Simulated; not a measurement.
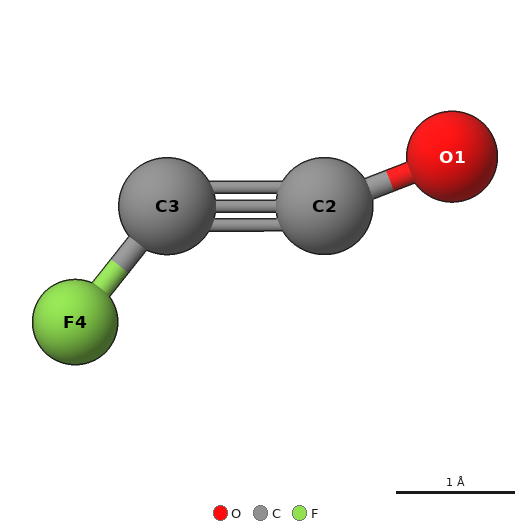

(Drawn from a calculation with the program.)

Orthographic view with a scale bar. Charge 0, doublet. Geometry: relaxed with PBE0-D4/def2-TZVP with one coordinate held away from its value at the minimum.

Reconstruct the coordinates (Å) as seen: x to the right, y up, z towards the viewer, origin at the mean of the atomic positions.

```xyz
4
C2FO
O    1.68   0.56  -0.06
C    0.59   0.14  -0.02
C   -0.74   0.14   0.01
F   -1.52  -0.84   0.07
```

The run behind this (4 atoms in its input) took 19 s of wall time on 2 threads (processor not recorded). The program was a development build.
